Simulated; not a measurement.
# Run report: C$_{2}$H$_{7}$BS, geometry relaxation (part 3 of 3)

C$_{2}$H$_{7}$BS; RKS PBE0-D4/def2-TZVP. The geometry is a transition state displaced along its imaginary mode. The reaction was set up to form C2–H5 and to break B1–C2 and S4–H5 (atoms counted from 1 in the order of the input); sticks are drawn by distance alone.

Geometry of the input (Å):
```
B  -0.4947  0.2604  1.4843
C  0.6726  0.0318  -0.0493
C  -0.2648  -0.3960  -1.1817
S  -0.6094  1.7266  2.1920
H  0.4550  0.8224  0.5572
H  -0.9138  -0.8758  1.5096
H  1.2372  -0.7990  0.3783
H  1.4054  0.7484  -0.4311
H  -0.9343  -1.2094  -0.8956
H  -0.8779  0.4377  -1.5282
H  0.3246  -0.7468  -2.0355
```

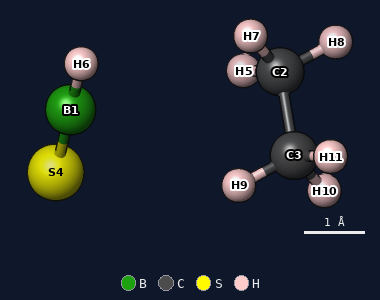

The geometry at step 43 of the log (ball-and-stick view, seen at a tilt; atoms are numbered from 1 in the order of the input).

**Trajectory as extended XYZ, continued**
```
11
Properties=species:S:1:pos:R:3:forces:R:3 step=32 energy=-13694.03180
B    -1.0505    0.0631    2.4233   -0.0128   0.0279  -0.0006
C     1.0505    0.0591   -0.5074   -0.0016  -0.0012   0.0003
C    -0.2140   -0.2017   -1.3068    0.0018   0.0015  -0.0004
S    -1.7756    1.4876    2.3708    0.0234  -0.0475   0.0013
H     0.9657    0.9739    0.0841   -0.0002  -0.0006  -0.0003
H    -0.5209   -0.9856    2.4657   -0.0104   0.0197  -0.0006
H     1.2656   -0.7619    0.1820   -0.0005   0.0012  -0.0012
H     1.9196    0.1690   -1.1604   -0.0003  -0.0004   0.0000
H    -1.0877   -0.2952   -0.6569    0.0002  -0.0001   0.0001
H    -0.4173    0.6141   -2.0043    0.0003  -0.0012   0.0015
H    -0.1354   -1.1222   -1.8901    0.0002   0.0007  -0.0001
11
Properties=species:S:1:pos:R:3:forces:R:3 step=33 energy=-13694.03183
B    -1.0504    0.0638    2.4237   -0.0026   0.0076   0.0001
C     1.0502    0.0589   -0.5073   -0.0009  -0.0007   0.0001
C    -0.2139   -0.2021   -1.3072    0.0012   0.0009  -0.0002
S    -1.7740    1.4883    2.3711    0.0074  -0.0161   0.0002
H     0.9645    0.9730    0.0851    0.0000  -0.0002  -0.0001
H    -0.5219   -0.9848    2.4661   -0.0047   0.0086  -0.0002
H     1.2658   -0.7626    0.1813   -0.0003   0.0004  -0.0005
H     1.9193    0.1703   -1.1600    0.0000  -0.0002   0.0000
H    -1.0875   -0.2973   -0.6575   -0.0001  -0.0002   0.0002
H    -0.4179    0.6144   -2.0037    0.0000  -0.0004   0.0007
H    -0.1343   -1.1218   -1.8917    0.0000   0.0003  -0.0002
11
Properties=species:S:1:pos:R:3:forces:R:3 step=34 energy=-13694.03183 accepted=F
B    -1.0507    0.0634    2.4239   -0.0042   0.0100  -0.0006
C     1.0505    0.0590   -0.5078    0.0022   0.0044   0.0010
C    -0.2137   -0.2019   -1.3069   -0.0063  -0.0041   0.0034
S    -1.7744    1.4878    2.3697    0.0075  -0.0159   0.0005
H     0.9648    0.9733    0.0842    0.0024   0.0001  -0.0002
H    -0.5224   -0.9851    2.4673   -0.0031   0.0060   0.0002
H     1.2659   -0.7621    0.1812    0.0012  -0.0034   0.0024
H     1.9196    0.1697   -1.1607    0.0003   0.0007   0.0002
H    -1.0868   -0.2969   -0.6562    0.0017  -0.0014  -0.0046
H    -0.4182    0.6145   -2.0032   -0.0005   0.0037  -0.0028
H    -0.1346   -1.1216   -1.8915   -0.0011  -0.0001   0.0006
11
Properties=species:S:1:pos:R:3:forces:R:3 step=36 energy=-13694.03186
B    -1.0469    0.0657    2.4283   -0.0003   0.0014   0.0000
C     1.0492    0.0553   -0.5071   -0.0001  -0.0003   0.0002
C    -0.2144   -0.1992   -1.3098   -0.0003   0.0001   0.0000
S    -1.7866    1.4809    2.3608    0.0021  -0.0049   0.0000
H     0.9651    0.9676    0.0884    0.0001  -0.0002  -0.0002
H    -0.5068   -0.9763    2.4816   -0.0018   0.0036   0.0001
H     1.2613   -0.7692    0.1789   -0.0002   0.0001  -0.0003
H     1.9197    0.1665   -1.1580    0.0000  -0.0001   0.0000
H    -1.0891   -0.2948   -0.6617    0.0002  -0.0001  -0.0003
H    -0.4152    0.6206   -2.0034    0.0001   0.0000   0.0004
H    -0.1363   -1.1168   -1.8979    0.0001   0.0004   0.0000
11
Properties=species:S:1:pos:R:3:forces:R:3 step=37 energy=-13694.03131 accepted=F
B    -1.0305    0.0747    2.4509   -0.0633   0.1031  -0.0110
C     1.0443    0.0378   -0.5063   -0.0046  -0.0049   0.0020
C    -0.2167   -0.1856   -1.3230    0.0043   0.0039  -0.0030
S    -1.8485    1.4461    2.3135    0.1080  -0.1804   0.0183
H     0.9679    0.9410    0.1043   -0.0015  -0.0056  -0.0037
H    -0.4332   -0.9354    2.5553   -0.0445   0.0774  -0.0073
H     1.2398   -0.8017    0.1670   -0.0024   0.0085  -0.0076
H     1.9214    0.1486   -1.1483   -0.0020  -0.0012   0.0012
H    -1.0970   -0.2823   -0.6827    0.0018   0.0014  -0.0013
H    -0.4020    0.6499   -2.0027    0.0026  -0.0091   0.0079
H    -0.1457   -1.0930   -1.9279    0.0016   0.0069   0.0044
11
Properties=species:S:1:pos:R:3:forces:R:3 step=38 energy=-13694.03189
B    -1.0414    0.0692    2.4357   -0.0044   0.0077  -0.0005
C     1.0473    0.0495   -0.5067   -0.0008  -0.0010   0.0003
C    -0.2151   -0.1951   -1.3144    0.0010   0.0007  -0.0006
S    -1.8059    1.4702    2.3462    0.0091  -0.0171   0.0009
H     0.9651    0.9584    0.0943   -0.0001  -0.0009  -0.0005
H    -0.4831   -0.9625    2.5051   -0.0047   0.0095  -0.0004
H     1.2543   -0.7803    0.1747   -0.0004   0.0013  -0.0013
H     1.9201    0.1614   -1.1544   -0.0003  -0.0002   0.0003
H    -1.0917   -0.2921   -0.6692    0.0002   0.0002  -0.0001
H    -0.4111    0.6302   -2.0029    0.0003  -0.0014   0.0014
H    -0.1385   -1.1088   -1.9086    0.0001   0.0012   0.0005
11
Properties=species:S:1:pos:R:3:forces:R:3 step=39 energy=-13694.03189
B    -1.0379    0.0716    2.4403   -0.0101   0.0164  -0.0015
C     1.0463    0.0456   -0.5065   -0.0008  -0.0010   0.0004
C    -0.2155   -0.1923   -1.3171    0.0006   0.0006  -0.0006
S    -1.8189    1.4628    2.3359    0.0164  -0.0291   0.0022
H     0.9656    0.9522    0.0982   -0.0002  -0.0010  -0.0006
H    -0.4678   -0.9529    2.5207   -0.0063   0.0128  -0.0006
H     1.2501   -0.7876    0.1717   -0.0004   0.0013  -0.0014
H     1.9203    0.1580   -1.1524   -0.0003  -0.0002   0.0003
H    -1.0932   -0.2904   -0.6734    0.0004   0.0004  -0.0003
H    -0.4088    0.6367   -2.0018    0.0005  -0.0015   0.0014
H    -0.1402   -1.1034   -1.9156    0.0002   0.0014   0.0008
11
Properties=species:S:1:pos:R:3:forces:R:3 step=41 energy=-13694.03194
B    -1.0327    0.0760    2.4474   -0.0055   0.0069  -0.0011
C     1.0448    0.0390   -0.5062    0.0000  -0.0002   0.0005
C    -0.2162   -0.1879   -1.3212   -0.0006   0.0000  -0.0004
S    -1.8405    1.4496    2.3207    0.0076  -0.0123   0.0012
H     0.9664    0.9417    0.1046   -0.0001  -0.0006  -0.0003
H    -0.4430   -0.9355    2.5441   -0.0019   0.0054   0.0000
H     1.2435   -0.7998    0.1665   -0.0002   0.0005  -0.0007
H     1.9208    0.1524   -1.1493   -0.0001   0.0000   0.0001
H    -1.0954   -0.2878   -0.6800    0.0003   0.0003  -0.0003
H    -0.4050    0.6471   -1.9999    0.0005  -0.0006   0.0004
H    -0.1429   -1.0945   -1.9266    0.0001   0.0008   0.0005
11
Properties=species:S:1:pos:R:3:forces:R:3 step=42 energy=-13694.03184 accepted=F
B    -1.0202    0.0852    2.4630   -0.0374   0.0550  -0.0079
C     1.0407    0.0247   -0.5051   -0.0021  -0.0016   0.0012
C    -0.2177   -0.1780   -1.3308    0.0014   0.0017  -0.0019
S    -1.8869    1.4193    2.2867    0.0611  -0.0935   0.0125
H     0.9674    0.9192    0.1185   -0.0010  -0.0037  -0.0023
H    -0.3870   -0.8972    2.5961   -0.0234   0.0383  -0.0044
H     1.2274   -0.8261    0.1561   -0.0012   0.0046  -0.0040
H     1.9216    0.1395   -1.1413   -0.0009  -0.0009   0.0007
H    -1.1011   -0.2805   -0.6958    0.0009   0.0011  -0.0009
H    -0.3952    0.6695   -1.9971    0.0017  -0.0052   0.0040
H    -0.1488   -1.0755   -1.9503    0.0008   0.0041   0.0029
11
Properties=species:S:1:pos:R:3:forces:R:3 step=43 energy=-13694.03197
B    -1.0265    0.0804    2.4549    0.0033  -0.0067   0.0006
C     1.0425    0.0323   -0.5055   -0.0010  -0.0006   0.0006
C    -0.2169   -0.1831   -1.3261    0.0007   0.0007  -0.0007
S    -1.8620    1.4346    2.3050    0.0016  -0.0026   0.0002
H     0.9663    0.9312    0.1111   -0.0002  -0.0015  -0.0007
H    -0.4158   -0.9171    2.5688   -0.0048   0.0091  -0.0006
H     1.2351   -0.8121    0.1621   -0.0005   0.0017  -0.0015
H     1.9211    0.1461   -1.1449   -0.0004  -0.0003   0.0003
H    -1.0985   -0.2837   -0.6883    0.0005   0.0005  -0.0003
H    -0.3997    0.6575   -1.9995    0.0007  -0.0018   0.0013
H    -0.1456   -1.0858   -1.9377    0.0001   0.0015   0.0010
11
Properties=species:S:1:pos:R:3:forces:R:3 step=44 energy=-13694.03158 accepted=F
B    -1.0116    0.0895    2.4735   -0.0607   0.0888  -0.0137
C     1.0371    0.0167   -0.5041   -0.0066  -0.0044   0.0008
C    -0.2186   -0.1716   -1.3378    0.0066   0.0047  -0.0021
S    -1.9131    1.3979    2.2677    0.1039  -0.1519   0.0237
H     0.9665    0.9075    0.1254   -0.0015  -0.0062  -0.0040
H    -0.3521   -0.8736    2.6286   -0.0429   0.0627  -0.0095
H     1.2145   -0.8402    0.1522   -0.0021   0.0096  -0.0077
H     1.9222    0.1302   -1.1348   -0.0023  -0.0020   0.0016
H    -1.1058   -0.2724   -0.7080    0.0021   0.0019  -0.0013
H    -0.3866    0.6817   -1.9995    0.0023  -0.0100   0.0079
H    -0.1525   -1.0655   -1.9631    0.0012   0.0066   0.0044
11
Properties=species:S:1:pos:R:3:forces:R:3 step=46 energy=-13694.03204
B    -1.0159    0.0846    2.4694   -0.0039   0.0078  -0.0007
C     1.0379    0.0229   -0.5047   -0.0017  -0.0009  -0.0012
C    -0.2177   -0.1751   -1.3354    0.0020   0.0016   0.0009
S    -1.8938    1.4072    2.2823    0.0056  -0.0100   0.0009
H     0.9656    0.9180    0.1179   -0.0001   0.0000   0.0002
H    -0.3738   -0.8889    2.6108   -0.0015   0.0019  -0.0001
H     1.2182   -0.8281    0.1578   -0.0003   0.0010  -0.0006
H     1.9220    0.1336   -1.1371   -0.0006  -0.0006   0.0004
H    -1.1043   -0.2721   -0.7041    0.0003   0.0005   0.0000
H    -0.3880    0.6719   -2.0040    0.0002  -0.0009   0.0006
H    -0.1502   -1.0739   -1.9529   -0.0002  -0.0004  -0.0005
11
Properties=species:S:1:pos:R:3:forces:R:3 step=47 energy=-13694.03192 accepted=F
B    -1.0039    0.0884    2.4851   -0.0471   0.0692  -0.0115
C     1.0329    0.0128   -0.5039   -0.0038  -0.0034  -0.0028
C    -0.2188   -0.1655   -1.3452    0.0043   0.0045   0.0022
S    -1.9292    1.3745    2.2548    0.0748  -0.1065   0.0184
H     0.9658    0.9046    0.1242   -0.0008  -0.0007  -0.0001
H    -0.3267   -0.8578    2.6585   -0.0275   0.0370  -0.0066
H     1.1987   -0.8448    0.1541   -0.0011   0.0043  -0.0031
H     1.9231    0.1181   -1.1289   -0.0025  -0.0016   0.0013
H    -1.1108   -0.2569   -0.7209    0.0022   0.0012  -0.0008
H    -0.3745    0.6878   -2.0096    0.0009  -0.0043   0.0034
H    -0.1566   -1.0610   -1.9682    0.0005   0.0003  -0.0004
11
Properties=species:S:1:pos:R:3:forces:R:3 step=48 energy=-13694.03209
B    -1.0105    0.0848    2.4762    0.0051  -0.0057   0.0014
C     1.0356    0.0193   -0.5044   -0.0005  -0.0006  -0.0011
C    -0.2183   -0.1705   -1.3396    0.0001   0.0008   0.0008
S    -1.9080    1.3910    2.2695   -0.0004  -0.0010  -0.0003
H     0.9664    0.9144    0.1187   -0.0001  -0.0003  -0.0001
H    -0.3538   -0.8768    2.6321   -0.0046   0.0065  -0.0007
H     1.2085   -0.8333    0.1580   -0.0004   0.0007  -0.0003
H     1.9226    0.1252   -1.1336   -0.0003  -0.0004   0.0005
H    -1.1074   -0.2627   -0.7112    0.0006   0.0004  -0.0005
H    -0.3812    0.6780   -2.0082    0.0004  -0.0006   0.0003
H    -0.1540   -1.0693   -1.9575    0.0001   0.0003  -0.0001
11
Properties=species:S:1:pos:R:3:forces:R:3 step=49 energy=-13694.03214
B    -1.0044    0.0847    2.4851   -0.0103   0.0155  -0.0024
C     1.0330    0.0153   -0.5044    0.0000  -0.0008  -0.0004
C    -0.2187   -0.1651   -1.3448   -0.0007   0.0008   0.0001
S    -1.9252    1.3715    2.2558    0.0177  -0.0262   0.0043
H     0.9677    0.9106    0.1187    0.0000  -0.0005  -0.0001
H    -0.3307   -0.8626    2.6576   -0.0072   0.0104  -0.0014
H     1.1968   -0.8389    0.1585   -0.0006   0.0014  -0.0009
H     1.9236    0.1148   -1.1297   -0.0013  -0.0006   0.0007
H    -1.1110   -0.2509   -0.7201    0.0016   0.0005  -0.0009
H    -0.3725    0.6848   -2.0139    0.0007  -0.0014   0.0008
H    -0.1585   -1.0641   -1.9628    0.0000   0.0008   0.0001
11
Properties=species:S:1:pos:R:3:forces:R:3 step=51 energy=-13694.03220
B    -0.9973    0.0847    2.4950   -0.0176   0.0237  -0.0048
C     1.0298    0.0108   -0.5041   -0.0005  -0.0016  -0.0010
C    -0.2192   -0.1590   -1.3509   -0.0007   0.0018   0.0007
S    -1.9436    1.3486    2.2411    0.0286  -0.0392   0.0077
H     0.9688    0.9066    0.1188   -0.0001  -0.0005  -0.0001
H    -0.3050   -0.8459    2.6855   -0.0107   0.0154  -0.0023
H     1.1829   -0.8448    0.1595   -0.0008   0.0019  -0.0014
H     1.9244    0.1029   -1.1249   -0.0015  -0.0006   0.0011
H    -1.1151   -0.2374   -0.7305    0.0021   0.0005  -0.0010
H    -0.3624    0.6922   -2.0207    0.0009  -0.0020   0.0011
H    -0.1633   -1.0585   -1.9687    0.0002   0.0007   0.0000
11
Properties=species:S:1:pos:R:3:forces:R:3 step=52 energy=-13694.03225
B    -0.9957    0.0847    2.4975    0.0002  -0.0003   0.0001
C     1.0288    0.0099   -0.5041   -0.0001   0.0000   0.0000
C    -0.2191   -0.1577   -1.3527    0.0000   0.0001   0.0002
S    -1.9471    1.3429    2.2403   -0.0003  -0.0004  -0.0003
H     0.9687    0.9061    0.1183    0.0000  -0.0001   0.0000
H    -0.2997   -0.8416    2.6905    0.0005   0.0005   0.0007
H     1.1791   -0.8456    0.1602   -0.0005  -0.0001   0.0001
H     1.9246    0.0998   -1.1233    0.0002  -0.0002   0.0000
H    -1.1160   -0.2339   -0.7335   -0.0002   0.0003  -0.0004
H    -0.3595    0.6933   -2.0232    0.0003   0.0002  -0.0002
H    -0.1641   -1.0576   -1.9700   -0.0001   0.0001  -0.0001
11
Properties=species:S:1:pos:R:3:forces:R:3 step=53 energy=-13694.03233
B    -0.9898    0.0844    2.5054   -0.0018   0.0019  -0.0005
C     1.0258    0.0068   -0.5036    0.0000  -0.0002  -0.0003
C    -0.2193   -0.1532   -1.3579   -0.0003   0.0005   0.0004
S    -1.9593    1.3249    2.2306    0.0007  -0.0018   0.0000
H     0.9686    0.9039    0.1178    0.0000  -0.0002  -0.0001
H    -0.2806   -0.8291    2.7113    0.0015  -0.0004   0.0011
H     1.1672   -0.8492    0.1619   -0.0004   0.0000   0.0000
H     1.9250    0.0904   -1.1188    0.0000  -0.0003   0.0004
H    -1.1194   -0.2231   -0.7427    0.0002   0.0002  -0.0005
H    -0.3509    0.6982   -2.0297    0.0004   0.0001  -0.0003
H    -0.1673   -1.0539   -1.9743   -0.0002   0.0001  -0.0002
```

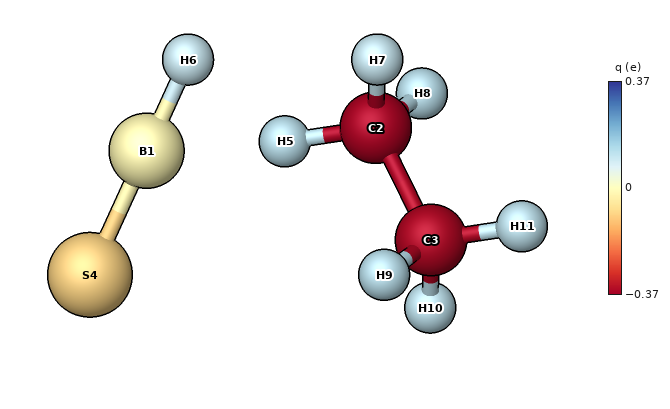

Mulliken charges, as the colour of each atom (ball-and-stick view, seen at a tilt; atoms are numbered from 1 in the order of the input). By element: B −0.02, C −0.36 to −0.35, S −0.09 and H +0.10 to +0.12 e.

**Key numbers**

| quantity | value |
| --- | --- |
| outcome | converged |
| total energy | −13694.0324 eV |
| mean-field energy | −13693.8933 eV |
| dispersion energy | −0.1391 eV |
| SCF solution under orbital rotations | stable |
| largest force (length of the vector) at the end | 0.003 eV/Å |
| dipole moment | 1.36 D |
| wall time | 1.9 min (CPU time 6.9 min) |
| peak memory | 0.4 GiB |

Hardware used: 4 threads of Arm Neoverse V1. The host was shared with other jobs. The program was a development build.
